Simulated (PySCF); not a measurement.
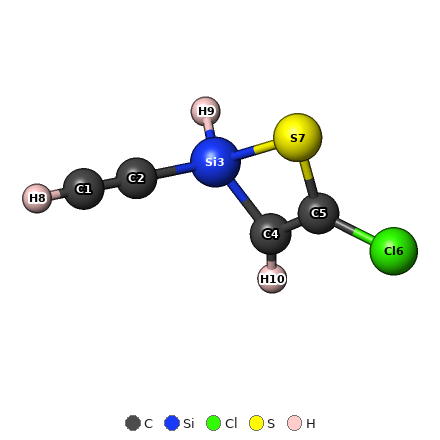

C₄H₃ClSSi, SMILES C#C[Si@@H]1C=C(Cl)S1. Vertical core-electron binding energies by ΔSCF (PBE, pcX-2 on the ionised atom, pcseg-1 elsewhere, spin-free X2C; PySCF, at a PBE0-D3(BJ)/def2-SVP geometry (no frequency check)), gas phase, against the vacuum level. One atom of each kind was ionised; within a panel, areas follow the number of like atoms and 2j + 1 (2p levels are split by first-order spin-orbit coupling, an approximation), each panel is scaled alone, Gaussians of 0.6 eV full width. Only the regions named are shown. Lines closer than the width merge in the curve.

**Predict the C 1s and S 2p photoelectron lines.**

```
  level  atoms  binding energy (eV)
   C 1s     C5                291.9
   C 1s     C1                290.0
   C 1s     C2                289.8
   C 1s     C4                289.1
S 2p1/2     S7                169.5
S 2p3/2     S7                168.3
```

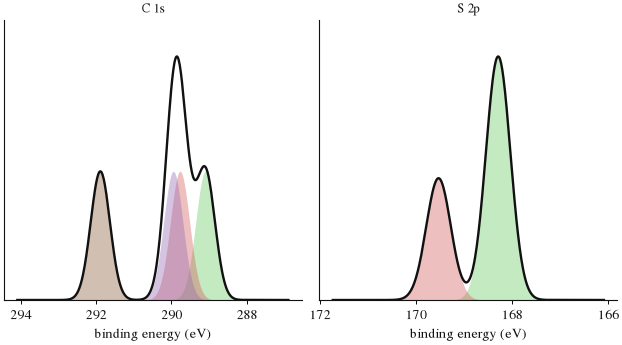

Cost: the PySCF run behind this (10 atoms in its input) took 40 s of wall time on one thread of Arm Neoverse V2, with a peak memory of 0.66 GiB. The host was shared with other jobs, which can slow a run.
